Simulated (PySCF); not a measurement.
# C₆H₁₀O₂: a tour of settings, part 2 of 3

PySCF 2.14.0. Atoms count from 0. The steps go on from the part before.

## 5. J couplings: PBE0/6-311G**

The job: settings as JSON, then the geometry in Å.

```
{"job": {"kind": "j", "xc": "PBE0", "basis": "6-311G**"}, "charge": 0, "multiplicity": 1}
C     -3.017782    -0.536513    -0.634659
C     -1.832916     0.044471     0.132398
C     -0.929178     0.820898    -0.759299
C      0.402517     0.866453    -0.704563
C      1.240778     0.133494     0.253650
O      0.874879    -0.540072     1.187696
O      2.542907     0.306464    -0.048640
C      3.470648    -0.349713     0.798650
H     -3.674010    -1.078022     0.041681
H     -3.593090     0.252701    -1.114892
H     -2.672561    -1.226193    -1.401347
H     -1.274750    -0.743186     0.637061
H     -2.206126     0.724727     0.904898
H     -1.429817     1.402389    -1.525636
H      0.965555     1.462427    -1.407908
H      3.249155    -1.417883     0.851156
H      3.422418     0.065778     1.807721
H      4.452612    -0.181902     0.363712
```

Level: PBE0/6-311G** indirect spin-spin coupling, non-relativistic, gas phase.

What it wrote:

```text
coarse grid: 14888 points
cycle   1  E = -384.5911975657  dE =  1.139e+00  |g| = 9.065e-01  |ddm| = 3.305e+00
cycle   2  E = -384.2747901371  dE =  3.164e-01  |g| = 1.593e+00  |ddm| = 1.698e+00
cycle   3  E = -384.7311929345  dE = -4.564e-01  |g| = 2.955e-01  |ddm| = 1.243e+00
cycle   4  E = -384.7471871224  dE = -1.599e-02  |g| = 8.864e-02  |ddm| = 2.326e-01
cycle   5  E = -384.7483499206  dE = -1.163e-03  |g| = 2.859e-02  |ddm| = 5.838e-02
cycle   6  E = -384.7485309823  dE = -1.811e-04  |g| = 4.869e-03  |ddm| = 2.283e-02
cycle   7  E = -384.7485358020  dE = -4.820e-06  |g| = 1.596e-03  |ddm| = 4.567e-03
final grid: 143384 points
cycle   8  E = -384.7506933370  dE = -3.595e-05  |g| = 1.400e-02  |ddm| = 3.354e-02
cycle   9  E = -384.7506450198  dE =  4.832e-05  |g| = 2.101e-02  |ddm| = 2.155e-02
cycle  10  E = -384.7507300676  dE = -8.505e-05  |g| = 2.366e-03  |ddm| = 1.403e-02
cycle  11  E = -384.7507311096  dE = -1.042e-06  |g| = 5.550e-04  |ddm| = 1.617e-03
cycle  12  E = -384.7507311495  dE = -3.996e-08  |g| = 2.818e-04  |ddm| = 4.821e-04
cycle  13  E = -384.7507311649  dE = -1.538e-08  |g| = 5.133e-05  |ddm| = 1.938e-04
cycle  14  E = -384.7507311654  dE = -5.413e-10  |g| = 1.731e-05  |ddm| = 4.171e-05
converged SCF energy = -384.7507311654

Indirect spin-spin couplings (Hz)
  i      j    bonds     total        FC       PSO       DSO        SD
  0 C    1 C    1     31.017    30.904    -0.066     0.180         -
  0 C    2 C    2     -1.771    -1.585    -0.203     0.017         -
  0 C    3 C    3      3.550     3.490     0.112    -0.052         -
  0 C    4 C    4     -0.774    -0.755     0.003    -0.022         -
  0 C    5 O    5     -0.299    -0.305    -0.005     0.010         -
  0 C    6 O    5     -0.168    -0.184    -0.008     0.023         -
  0 C    8 H    1    117.108   115.299     1.191     0.617         -
  0 C    9 H    1    114.729   112.856     1.224     0.649         -
  0 C   10 H    1    117.022   115.198     1.176     0.647         -
  0 C   11 H    2     -2.694    -2.698     0.174    -0.170         -
  0 C   12 H    2     -6.472    -6.453     0.174    -0.193         -
  0 C   13 H    3      5.092     5.079    -0.060     0.073         -
  0 C   14 H    4     -0.912    -0.882     0.227    -0.257         -
  1 C    2 C    1     38.956    40.569    -1.842     0.229         -
  1 C    3 C    2     -1.644    -1.171    -0.459    -0.013         -
  1 C    4 C    3      1.913     1.957    -0.089     0.044         -
  1 C    5 O    4     -2.408    -2.190    -0.189    -0.029         -
  1 C    6 O    4      0.167     0.109     0.032     0.027         -
  1 C    8 H    2     -3.261    -3.275     0.181    -0.167         -
  1 C    9 H    2     -4.710    -4.736     0.202    -0.175         -
  1 C   10 H    2     -4.400    -4.436     0.191    -0.155         -
  1 C   11 H    1    125.994   124.412     0.591     0.991         -
  1 C   12 H    1    116.288   114.301     1.053     0.934         -
  1 C   13 H    2      0.786     1.052    -0.067    -0.199         -
  1 C   14 H    3      8.015     8.219     0.227    -0.431         -
  1 C   16 H    6     -0.154    -0.123     0.091    -0.122         -
  2 C    3 C    1     76.811    85.791    -9.204     0.223         -
  2 C    4 C    2      1.750     1.474     0.241     0.034         -
  2 C    5 O    3      0.126     0.221    -0.101     0.006         -
  2 C    6 O    3     -5.041    -4.560    -0.516     0.036         -
  2 C    7 C    4      0.742     0.708     0.105    -0.072         -
  2 C    8 H    3     11.179    11.266     0.310    -0.397         -
  2 C    9 H    3      3.416     3.524    -0.179     0.071         -
  2 C   10 H    3      2.285     2.260    -0.057     0.082         -
  2 C   11 H    2     -5.419    -5.026    -0.354    -0.039         -
  2 C   12 H    2     -8.530    -8.534     0.040    -0.035         -
  2 C   13 H    1    138.807   138.118    -0.218     0.906         -
  2 C   14 H    2     -2.113    -0.391    -1.344    -0.377         -
  3 C    4 C    1     77.663    79.639    -2.331     0.355         -
  3 C    5 O    2     -1.075    -1.397     0.293     0.029         -
  3 C    6 O    2    -23.223   -23.441     0.243    -0.025         -
  3 C    7 C    3      2.175     2.185     0.081    -0.091         -
  3 C    8 H    4      1.126     1.161     0.259    -0.295         -
  3 C    9 H    4     -0.152    -0.128     0.194    -0.218         -
  3 C   10 H    4     -0.273    -0.264     0.068    -0.077         -
  3 C   11 H    3      3.947     4.280    -0.434     0.100         -
  3 C   12 H    3      4.655     4.786     0.069    -0.200         -
  3 C   13 H    2     -0.323     1.344    -1.349    -0.319         -
  3 C   14 H    1    143.961   142.612     0.326     1.023         -
  3 C   15 H    4     -0.726    -0.655     0.202    -0.273         -
  3 C   16 H    4     -0.774    -0.701     0.195    -0.268         -
  3 C   17 H    4     -0.373    -0.329     0.258    -0.302         -
  4 C    5 O    1     30.474    17.961    12.647    -0.134         -
  4 C    6 O    1     32.671    26.088     6.767    -0.184         -
  4 C    7 C    2     -2.279    -1.926    -0.332    -0.021         -
  4 C   11 H    4     -0.921    -0.678    -0.571     0.328         -
  4 C   12 H    4     -2.703    -2.616    -0.064    -0.023         -
  4 C   13 H    3     13.953    14.000     0.272    -0.319         -
  4 C   14 H    2     -0.260     0.051    -0.387     0.076         -
  4 C   15 H    3      1.999     2.298    -0.331     0.032         -
  4 C   16 H    3      1.228     1.489    -0.237    -0.024         -
  4 C   17 H    3      8.260     8.436     0.371    -0.547         -
  5 O    7 C    3     -1.880    -2.137     0.262    -0.005         -
  5 O    9 H    6     -0.336    -0.366    -0.076     0.105         -
  5 O   11 H    5      0.673     0.454     0.589    -0.369         -
  5 O   14 H    3     -1.517    -1.847    -0.000     0.329         -
  5 O   15 H    4     -0.220    -0.438     0.344    -0.127         -
  5 O   17 H    4     -0.360    -0.565    -0.047     0.252         -
  6 O    7 C    1     20.249    21.325    -0.954    -0.122         -
  6 O   13 H    4     -1.566    -1.478    -0.230     0.142         -
  6 O   14 H    3     -0.854    -0.883     0.201    -0.171         -
  6 O   15 H    2     -1.354    -0.720    -0.738     0.104         -
  6 O   16 H    2     -1.485    -0.894    -0.693     0.102         -
  6 O   17 H    2    -12.542   -11.960    -0.630     0.047         -
  7 C   12 H    6     -0.178    -0.139     0.139    -0.178         -
  7 C   13 H    5      0.163     0.210     0.232    -0.279         -
  7 C   14 H    4      0.337     0.424     0.243    -0.330         -
  7 C   15 H    1    131.471   130.431     0.215     0.825         -
  7 C   16 H    1    131.531   130.474     0.243     0.814         -
  7 C   17 H    1    133.362   132.303     0.303     0.756         -
  8 H    9 H    2    -12.788   -12.566     2.481    -2.703         -
  8 H   10 H    2    -12.886   -12.661     2.459    -2.683         -
  8 H   11 H    3      2.627     2.682     0.257    -0.312         -
  8 H   12 H    3      4.120     4.217     0.356    -0.453         -
  8 H   13 H    4     -0.279    -0.049     1.337    -1.566         -
  9 H   10 H    2    -11.944   -11.752     2.426    -2.617         -
  9 H   11 H    3     11.941    12.343     2.310    -2.712         -
  9 H   12 H    3      3.365     3.453     0.392    -0.480         -
 10 H   11 H    3      3.499     3.563     0.284    -0.348         -
 10 H   12 H    3     12.948    13.390     2.384    -2.826         -
 10 H   13 H    4     -0.267    -0.260    -0.008     0.000         -
 11 H   12 H    2    -16.493   -16.466     1.736    -1.763         -
 11 H   13 H    3      9.194     9.686     2.151    -2.643         -
 11 H   14 H    4     -1.482    -1.117     1.277    -1.643         -
 11 H   17 H    7     -0.163    -0.001     0.648    -0.809         -
 12 H   13 H    3      2.899     3.051     0.887    -1.040         -
 12 H   14 H    4     -4.281    -4.001     1.200    -1.479         -
 12 H   15 H    7      0.273     0.398     0.500    -0.624         -
 12 H   16 H    7      0.382     0.465     0.264    -0.347         -
 13 H   14 H    3     10.262    10.548    -0.121    -0.165         -
 13 H   15 H    6     -0.411    -0.226     0.779    -0.964         -
 13 H   16 H    6     -0.464    -0.282     0.772    -0.953         -
 15 H   16 H    2    -11.854   -11.660     2.045    -2.239         -
 15 H   17 H    2    -10.344   -10.033     2.315    -2.626         -
 16 H   17 H    2    -10.329   -10.020     2.333    -2.642         -
```

Wall time 40 s (1 thread of Intel Xeon Platinum 8488C, shared host); peak memory 0.93 GiB.

This basis has no tight s functions, so the Fermi-contact terms are rough.

Couplings of 1 Hz or more over one to four bonds, nine at most for each number, with means over like pairs (isotopes 13C, 1H, 17O):

| pair | bonds | J (Hz) | Fermi contact (Hz) | dihedral (°) |
| --- | --- | --- | --- | --- |
| C3–H14 | 1 | 144.0 | 142.6 | – |
| C2–H13 | 1 | 138.8 | 138.1 | – |
| C7–H15 | 1 | 132.1 | 131.1 | – |
| C1–H11 | 1 | 121.1 | 119.4 | – |
| C0–H8 | 1 | 116.3 | 114.5 | – |
| C3–C4 | 1 | 77.7 | 79.6 | – |
| C2–C3 | 1 | 76.8 | 85.8 | – |
| C1–C2 | 1 | 39.0 | 40.6 | – |
| C4–O6 | 1 | 32.7 | 26.1 | – |
| C3–O6 | 2 | -23.2 | -23.4 | – |
| H11–H12 | 2 | -16.5 | -16.5 | – |
| H8–H9 | 2 | -12.5 | -12.3 | – |
| H15–H16 | 2 | -10.8 | -10.6 | – |
| C2–H11 | 2 | -7.0 | -6.8 | – |
| O6–H15 | 2 | -5.1 | -4.5 | – |
| C0–H11 | 2 | -4.6 | -4.6 | – |
| C1–H8 | 2 | -4.1 | -4.1 | – |
| C4–C7 | 2 | -2.3 | -1.9 | – |
| C4–H13 | 3 | 14.0 | 14.0 | -179 |
| H13–H14 | 3 | 10.3 | 10.5 | 0 |
| C1–H14 | 3 | 8.0 | 8.2 | 180 |
| H8–H11 | 3 | 6.4 | 6.6 | – |
| H11–H13 | 3 | 6.0 | 6.4 | – |
| C2–H8 | 3 | 5.6 | 5.7 | – |
| C0–H13 | 3 | 5.1 | 5.1 | 38 |
| C2–O6 | 3 | -5.0 | -4.6 | 174 |
| C3–H11 | 3 | 4.3 | 4.5 | – |
| H11–H14 | 4 | -2.9 | -2.6 | – |
| C1–O5 | 4 | -2.4 | -2.2 | – |
| C4–H11 | 4 | -1.8 | -1.6 | – |
| O6–H13 | 4 | -1.6 | -1.5 | – |

Means hide unlike values in this fixed geometry: O6–H15 from -12.5 to -1.4 Hz; H8–H11 from 2.6 to 12.9 Hz; H11–H13 from 2.9 to 9.2 Hz. They hold only if the pairs exchange fast.

The spin-dipole term was not solved, so all couplings lack that part.

The response was solved for the nuclei of C, H alone, so couplings that need other nuclei can be missing.

Quadrupole couplings from the field gradients of the same density:

| atom | isotope | eQq/h (MHz) | η |
| --- | --- | --- | --- |
| O6 | 17O | -10.3 | 0.39 |
| O5 | 17O | 9.332 | 0.09 |

Shifts (OPBE/6-31G*, unscaled) and these couplings together give the proton spectrum at 300 MHz below.

¹H NMR δ 6.59 (dt, J = 10.3, 6.0 Hz, 1H), 5.79 (dt, J = 10.3, 2.9 Hz, 1H), 3.72 (s, 3H), 3.27 (quint of d, J = 6.3, 2.9 Hz, 2H), 1.04 (t, J = 6.4 Hz, 3H). The letters are first-order; like nuclei with unlike couplings give more lines.

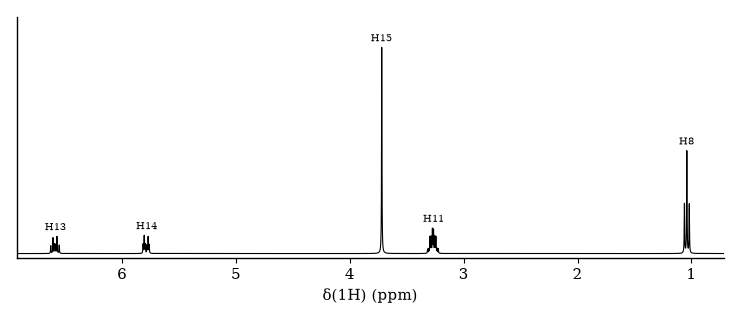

Simulated proton spectrum at 300 MHz, by exact diagonalisation of each spin system; lines 1.2 Hz wide, exchangeable protons uncoupled.

(Part 2 of 3 ends here.)
